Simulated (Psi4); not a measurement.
# M06-2X/def2-SVP run of C3H5Cl (allyl chloride)

What is the energy change on altering one bond length of C3H5Cl (allyl chloride) at M06-2X/def2-SVP? 

The results are computed with Psi4 1.11.

### 1 Starting point

The species is C3H5Cl (9 atoms), meant as a singlet with charge 0. As SMILES, `C=CCCl`. The shape is that of a PBE0-D4/def2-TZVP optimisation. This is one conformer, not always the lowest.

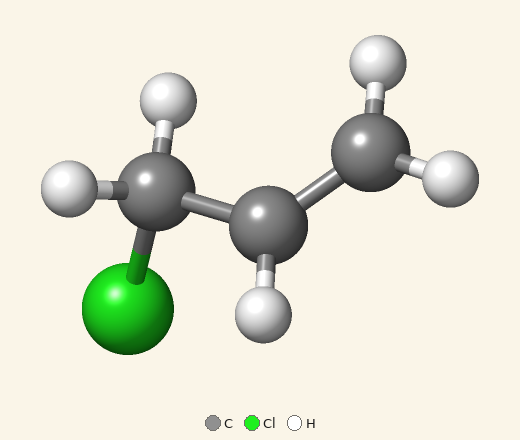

The structure, seen from a chosen angle (carbon grey, chlorine green, hydrogen white).

### 2 Energy and gradient at M06-2X/def2-SVP

Contents of job.json:

```json
{
 "schema_name": "qcschema_input",
 "schema_version": 1,
 "molecule": {
  "schema_name": "qcschema_molecule",
  "schema_version": 2,
  "symbols": ["C", "C", "C", "Cl", "H", "H", "H", "H", "H"],
  "geometry": [-0.55813061, 2.4853489, -0.84603039, 0.69959551, 0.32367229, -0.73366727, 0.15153714, -1.68470974, 1.14226385, -0.74226552, -4.57289156, -0.39544409, -0.08360148, 3.9288162, -2.21816053, -2.1086131, 2.88867315, 0.43492047, 2.23067051, -0.05894056, -2.04715921, -1.39903984, -1.16027294, 2.38959648, 1.8098663, -2.14969575, 2.27371847],
  "molecular_charge": 0,
  "molecular_multiplicity": 1,
  "fix_symmetry": "c1",
  "fix_com": true,
  "fix_orientation": true
 },
 "driver": "gradient",
 "model": {
  "method": "m06-2x",
  "basis": "def2-SVP"
 },
 "keywords": {
  "puream": true,
  "e_convergence": 1e-09,
  "d_convergence": 1e-08,
  "scf_type": "pk",
  "dft_radial_points": 99,
  "dft_spherical_points": 590
 }
}
```

Started as:

```sh
$ psi4 --qcschema job.json -n 1 --memory 2200MB
```

stdout:

```text
[...]
  Running in c1 symmetry.
[...]
  Nuclear repulsion =  144.034804920934647
[...]
  Multiplicity = 1
[...]
  Nalpha       = 20
  Nbeta        = 20
[...]
    Number of basis functions: 85
[...]
   @RKS iter   1:  -577.04421247500170   -2.73279e-01   5.90885e-03 DIIS/ADIIS
[...]
   @RKS iter  11:  -577.19084082885502   -1.84173e-11   9.15148e-09 DIIS
[...]
    Orbital Energies [Eh]
    ---------------------
    Doubly Occupied:
       1A   -102.615837     2A    -10.611300     3A    -10.568866
       4A    -10.561750     5A     -9.786329     6A     -7.513436
       7A     -7.506482     8A     -7.506313     9A     -0.954794
      10A     -0.870058    11A     -0.753576    12A     -0.646624
      13A     -0.562353    14A     -0.521876    15A     -0.499167
      16A     -0.459568    17A     -0.433063    18A     -0.358916
      19A     -0.351092    20A     -0.332429
[...]
  @RKS Final Energy:  -577.19084082885502
   => Energetics <=
    Nuclear Repulsion Energy =            144.0348049209346470
    One-Electron Energy =               -1077.7043584416965132
    Two-Electron Energy =                 378.5519883560839958
    DFT Exchange-Correlation Energy =     -22.0732756641771495
    Empirical Dispersion Energy =           0.0000000000000000
    VV10 Nonlocal Energy =                  0.0000000000000000
    Total Energy =                       -577.1908408288550163
[...]
 Multipole Moments:
 ------------------------------------------------------------------------------------
     Multipole            Electronic (a.u.)      Nuclear  (a.u.)        Total (a.u.)
 ------------------------------------------------------------------------------------
 L = 1.  Multiply by 2.5417464519 to convert [e a0] to [Debye]
 Dipole X            :         10.6106044          -10.4112192            0.1993852
 Dipole Y            :         68.2027342          -67.5447077            0.6580264
 Dipole Z            :          8.8208676           -8.5142367            0.3066309
 Magnitude           :                                                    0.7528451
[...]
  -Total Gradient:
     Atom            X                  Y                   Z
    ------   -----------------  -----------------  -----------------
       1        0.001278410587    -0.003058403112     0.000460356360
       2       -0.001176442292     0.001456477548    -0.000291450816
       3        0.000583067955     0.003415978438     0.000301251609
       4        0.000794129118     0.003020009361     0.001903661429
       5       -0.001385896039    -0.003777343083     0.004015068471
       6        0.004145682460    -0.000877963931    -0.003779793676
       7       -0.004038097344     0.001157317187     0.003605520014
       8        0.003504854135    -0.001735111410    -0.003300590802
       9       -0.003709820422     0.000376930210    -0.002908842647
[...]
```

Run time: 26 s. Hardware: 1 thread of AMD EPYC 9R45 (Zen 5), shared host; peak memory 1.2 GiB.

### 3 The distorted shape, same level

Contents of c3h5cl.xyz:

```xyz
9
C3H5Cl
C      0.083046     2.537917     0.203297
C      0.748606     1.394007     0.262757
C      0.458586     0.331217     1.255457
Cl    -0.392790    -2.419870    -0.209260
H      0.334156     3.301767    -0.522803
H     -0.737434     2.751347     0.881147
H      1.558816     1.191537    -0.432313
H     -0.361944     0.608737     1.915517
H      1.336136     0.085157     1.854197
```

Contents of run.py:

```python
import psi4

psi4.set_memory('2200 MB')
psi4.set_num_threads(1)
psi4.set_output_file('run.log', False)

with open('c3h5cl.xyz') as f:
    atoms = ''.join(f.readlines()[2:])
molecule = psi4.geometry('0 1\n' + atoms + 'symmetry c1\nno_reorient\nno_com')

psi4.set_options({
    'puream': True,
    'e_convergence': 1e-09,
    'd_convergence': 1e-08,
    'scf_type': 'pk',
    'dft_radial_points': 99,
    'dft_spherical_points': 590,
})

e_tot, wfn = psi4.gradient('m06-2x/def2-SVP', molecule=molecule, return_wfn=True)
psi4.oeprop(wfn, 'WIBERG_LOWDIN_INDICES', 'MULLIKEN_CHARGES', 'QUADRUPOLE', title='M06-2X')
print('gradient / Eh bohr^-1')
print(e_tot.np.round(6))
print(f'energy = {wfn.energy():.10f} Eh')
for k, v in sorted(psi4.core.scalar_variables().items()):
    print(f'{k:45s} {v:18.10f}')
```

Started as:

```sh
$ python run.py
```

run.log, cut to the lines that bear on the results:

```text
[...]
  Running in c1 symmetry.
[...]
  Nuclear repulsion =  116.048929726380422
[...]
  Multiplicity = 1
[...]
  Nalpha       = 20
  Nbeta        = 20
[...]
    Number of basis functions: 85
[...]
   @RKS iter   1:  -576.92245239367992   -7.05294e-01   5.26890e-03 DIIS/ADIIS
[...]
   @RKS iter  14:  -577.04941756759104   -1.89857e-11   5.36133e-09 DIIS
[...]
  @RKS Final Energy:  -577.04941756759104
   => Energetics <=
    Nuclear Repulsion Energy =            116.0489297263804218
    One-Electron Energy =               -1022.0125171988416923
    Two-Electron Energy =                 350.9073883695264726
    DFT Exchange-Correlation Energy =     -21.9932184646561915
    Empirical Dispersion Energy =           0.0000000000000000
    VV10 Nonlocal Energy =                  0.0000000000000000
    Total Energy =                       -577.0494175675910355
[...]
  -Total Gradient:
     Atom            X                  Y                   Z
    ------   -----------------  -----------------  -----------------
       1        0.016227464775    -0.013863226995     0.000073878768
       2       -0.003012860033     0.057065198495    -0.004406545998
       3       -0.009639192256    -0.043341503931     0.009136314896
       4       -0.010411556582    -0.033381686950    -0.017596800602
       5       -0.004255844216    -0.005207026384     0.001771893035
       6        0.005526217177    -0.000448815123    -0.002533002809
       7       -0.005520549614    -0.001186348169     0.001805264984
       8        0.014715883586     0.013703987973     0.003094350874
       9       -0.003632301848     0.026657545471     0.008655372051
[...]
 Multipole Moments:
 ------------------------------------------------------------------------------------
[...]
  Mulliken Charges: (a.u.)
   Center  Symbol    Alpha    Beta     Spin     Total
       1     C     3.00750  3.00750  0.00000 -0.01500
       2     C     3.06600  3.06600  0.00000 -0.13200
       3     C     2.97416  2.97416  0.00000  0.05169
       4    CL     8.67695  8.67695  0.00000 -0.35391
       5     H     0.45573  0.45573  0.00000  0.08854
       6     H     0.46169  0.46169  0.00000  0.07663
       7     H     0.45850  0.45850  0.00000  0.08300
       8     H     0.45585  0.45585  0.00000  0.08830
       9     H     0.44363  0.44363  0.00000  0.11274
   Total alpha = 20.00000, Total beta = 20.00000, Total charge =  0.00000
[...]
```

The script printed:

```text
gradient / Eh bohr^-1
[[ 1.6227e-02 -1.3863e-02  7.4000e-05]
 [-3.0130e-03  5.7065e-02 -4.4070e-03]
 [-9.6390e-03 -4.3342e-02  9.1360e-03]
 [-1.0412e-02 -3.3382e-02 -1.7597e-02]
 [-4.2560e-03 -5.2070e-03  1.7720e-03]
 [ 5.5260e-03 -4.4900e-04 -2.5330e-03]
 [-5.5210e-03 -1.1860e-03  1.8050e-03]
 [ 1.4716e-02  1.3704e-02  3.0940e-03]
 [-3.6320e-03  2.6658e-02  8.6550e-03]]
energy = -577.0494175676 Eh
CURRENT ENERGY                                   -577.0494175676
CURRENT REFERENCE ENERGY                         -577.0494175676
DD SOLVATION ENERGY                                 0.0000000000
DFT FUNCTIONAL TOTAL ENERGY                      -577.0494175676
DFT TOTAL ENERGY                                 -577.0494175676
DFT VV10 ENERGY                                     0.0000000000
DFT XC ENERGY                                     -21.9932184647
GRID ELECTRONS ALPHA                               19.9999996785
GRID ELECTRONS BETA                                19.9999996785
GRID ELECTRONS TOTAL                               39.9999993570
NUCLEAR REPULSION ENERGY                          116.0489297264
ONE-ELECTRON ENERGY                             -1022.0125171988
PCM POLARIZATION ENERGY                             0.0000000000
PE ENERGY                                           0.0000000000
SCF ITERATION ENERGY                             -577.0494175676
SCF ITERATIONS                                     14.0000000000
SCF TOTAL ENERGY                                 -577.0494175676
TWO-ELECTRON ENERGY                               350.9073883695
XC GRID RADIAL POINTS                              99.0000000000
XC GRID SPHERICAL POINTS                          590.0000000000
XC GRID TOTAL POINTS                           495518.0000000000
```

Run time: 27 s. Hardware: 1 thread of AMD EPYC 9R45 (Zen 5), shared host; peak memory 1.1 GiB.

### 4 Summary of results

At M06-2X/def2-SVP:

| quantity | value |
| --- | --- |
| first shape: total energy | -577.19084 Eh |
| first shape: dipole moment | 1.91 D |
| first shape: HOMO energy | -9.05 eV |
| first shape: LUMO energy | 0.82 eV |
| first shape: HOMO–LUMO gap | 9.86 eV |
| first shape: largest force on an atom | 0.292 eV/Å |
| distorted shape: total energy | -577.04942 Eh |
| distorted shape: dipole moment | 7.14 D |
| distorted shape: HOMO energy | -7.99 eV |
| distorted shape: LUMO energy | -4.05 eV |
| distorted shape: HOMO–LUMO gap | 3.94 eV |
| distorted shape: largest force on an atom | 2.947 eV/Å |
| energy change with the C3–Cl4 bond stretched from 1.795 to 3.231 Å | 3.848 eV |

One bond (distorted shape) is far stretched, which a spin-restricted single reference describes badly; a broken-symmetry solution may lie lower. With the C3–Cl4 bond stretched from 1.795 to 3.231 Å the energy rises by 3.85 eV (371 kJ/mol). The first shape isn't relaxed at this level, so the change isn't measured from a minimum. A restricted reference can't describe the breaking bond well at this length. The largest force (first shape) is 0.29 eV/Å: the shape isn't a stationary point for this species at this level. Mulliken charges (distorted shape) run from -0.35 on Cl4 to +0.11 on H9.
